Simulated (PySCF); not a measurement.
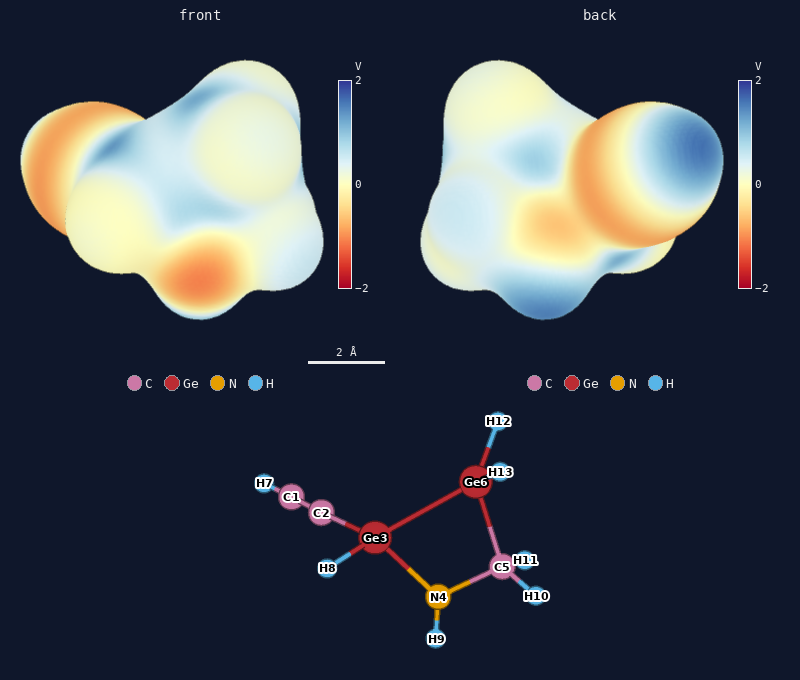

The picture shows: C$_{3}$H$_{7}$Ge$_{2}$N. The electrostatic potential painted on the density surface at 0.002 e/bohr³, seen from the front and from behind; red is negative and blue positive. The bare structure is drawn below in the same view.

Geometry: GFN2-xTB.

The calculation used PBE0/def2-SVPD, SCF density, gas phase (PySCF 2.14.0).

Input

```
{"job": {"kind": "uv", "xc": "PBE0", "basis": "def2-SVPD", "nstates": 8, "ntriplets": 3}, "charge": 0, "multiplicity": 1}
C      3.373923     0.413095    -0.204069
C      2.273374     0.177492    -0.630694
Ge     0.463284    -0.186701    -1.181440
N     -0.463588    -1.258343    -0.032807
C     -1.505277    -0.497713     0.642112
Ge    -1.375724     1.188422    -0.434893
H      4.348072     0.612174     0.145782
H      0.623628    -0.907702    -2.524529
H     -0.205270    -2.129382     0.402011
H     -2.474693    -1.006607     0.581525
H     -1.294043    -0.335829     1.707591
H     -1.184358     2.459427     0.376835
H     -2.583717     1.472153    -1.310145
```

Command:

```sh
OMP_NUM_THREADS=1 python probes_run.py task.json out
```

Q: Describe the electrostatic potential map.

A: The most negative region (about −1.0 V) lies over N4, the most positive (about +1.5 V) over H7. N4 is a likely acceptor of a hydrogen bond.

Q: What dipole moment does the calculation give?

A: Its dipole moment is 0.72 D.

The TDDFT PBE0/def2-SVPD run behind this (13 atoms in its input) took 93 s of wall time on one thread of Arm Neoverse N1, with a peak memory of 0.85 GiB. The host was shared with other jobs.
